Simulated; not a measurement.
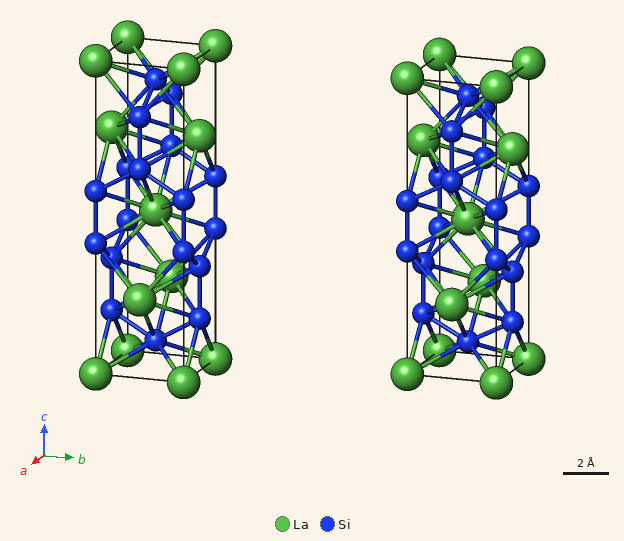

Two geometries of a crystal of LaSi₂ (built on the ThSi2 type), drawn at one scale. One is the start of a relaxation, the other its converged end. A ball-and-stick model of the conventional cell (2 times the calculation's cell), seen slightly off an axis. Lengths and directions refer to the drawn axes.

The calculation used DFT PBEsol, scalar-relativistic, plane waves, PAW. Settings: plane-wave cutoff 420 eV; k-point mesh 10 × 10 × 10; occupations gaussian; smearing width 0.05 eV; no spin polarisation; cell and atoms relaxed; force threshold 0.01 eV/Å; at most 60 steps.

**Which geometry has the lower energy?**

The right one is the relaxed one. The largest moves relative to the cell, 0.019 Å, are those of Si atoms. La stays in place. The drawn cell changes as follows: a = b 4.211 → 4.268 Å (+1.4 %), c 14.642 → 13.837 Å (−5.5 %); the volume changes by −2.9 %. Among the contacts that change: Si–Si 2.445 → 2.348 Å, La–Si 3.221 → 3.127 Å, Si–Si 2.431 → 2.406 Å, La–Si 3.219 → 3.238 Å. The space group stays I4_1/amd (No. 141). The energy falls by 13.7 meV per atom in 5 accepted moves (6 points after the start). The largest force component goes from 0.022 to 0.004 eV/Å. Pressure: −2.75 GPa at the start and 0.00 GPa at the end. The SCF was repeated once at an unchanged geometry on a basis and grid sized afresh for the cell, which shifted the energy by less than 0.05 meV per atom at most.

The PBEsol cell relaxation behind this (6 atoms in its input) took 55 s on 4 threads of Arm Neoverse V1, with a peak memory of 0.65 GiB. Launch command: `dft run input.yaml --threads 4 --pin off --max-ram 8192MiB --backend cpu --events-out ev --progress --plain --runs-dir out`. The host was shared with other jobs. The program was a development build.
